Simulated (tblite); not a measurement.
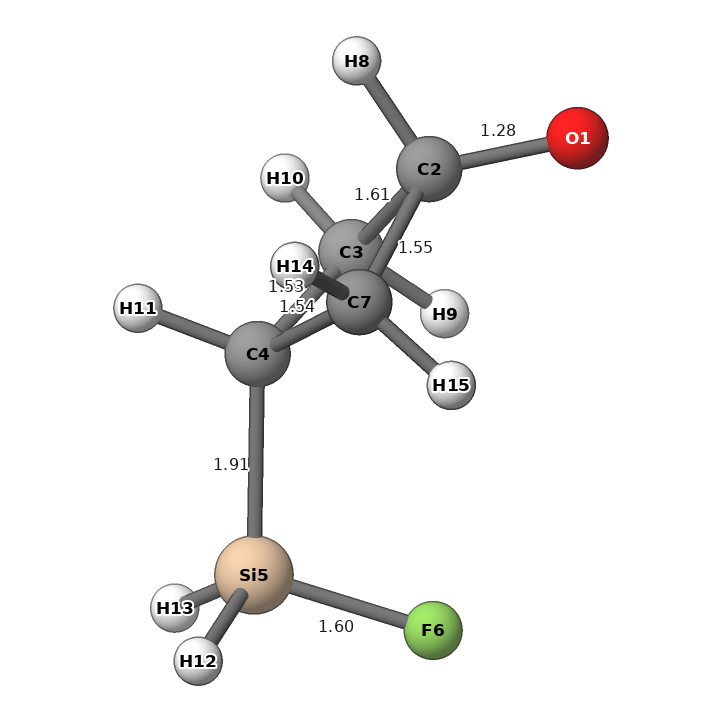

Bond lengths are marked in Å; every bond is drawn as one stick. The species is neutral and a spin doublet. The computed structure is the end point of a GFN2-xTB optimisation. A GFN2-xTB frequency run at this geometry shows a minimum.

Q: Assign a bond order to each marked bond.

A: O1–C2 single; C2–C3 single; C2–C7 single; C3–C4 single; C4–Si5 single; C4–C7 single; Si5–F6 single. This is one Lewis structure.

Q: Write the SMILES.

A: [O][C@H]1C[C@@H]([SiH2]F)C1

Run time: the GFN2-xTB harmonic vibrations run behind this (15 atoms in its input) took 0.45 s (wall time) on one thread of Arm Neoverse V1, with a peak memory of 0.18 GiB. The host was shared with other jobs, which can slow a run.
